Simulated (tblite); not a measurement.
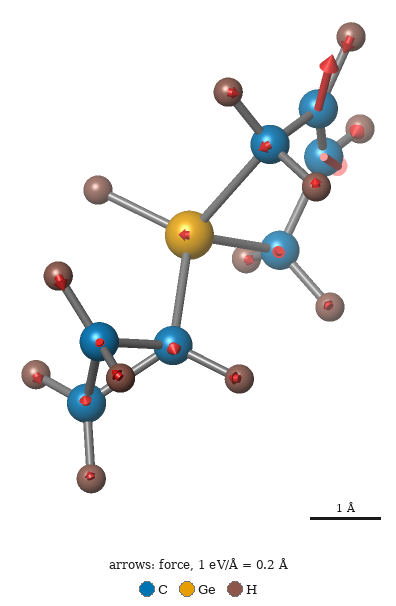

Starting geometry of C7H12Ge with the computed forces as red arrows. A ball-and-stick model, seen from a free direction.

All numbers below come from tblite, GFN2-xTB geometry optimisation, gas phase. 

Q: Is this structure relaxed? If not, where do the atoms go?

A: It isn't relaxed: the largest force vector, on a C atom, is 4.95 eV/Å. The final displacements have little in common with the starting forces (cosine between the two patterns 0.11). Over 111 geometry steps the energy falls by 15.4 kcal/mol. An H atom moves most after the best rigid fit: 0.75 Å. By element the largest moves are H 0.75 Å, C 0.33 Å, Ge 0.14 Å. Among the contacts that change: C–H 1.137 → 1.082 Å, C–Ge 1.916 → 1.968 Å, C–C 1.271 → 1.322 Å, C–Ge 1.942 → 1.993 Å. Among the angles between lasting bonds that change: H–C–H 115.4° → 106.7°, Ge–C–H 104.8° → 112.9°, C–Ge–H 114.8° → 107.5°. Among other motions, torsion angles change about C–Ge by about 30°, C–Ge by about 30°, C–C by about 25°.

Time and hardware: the GFN2-xTB geometry optimisation behind this (20 atoms in its input) took 1.9 s of wall time on one thread of Intel Xeon at 2.7 GHz, with a peak memory of 0.18 GiB. The host was shared with other jobs.
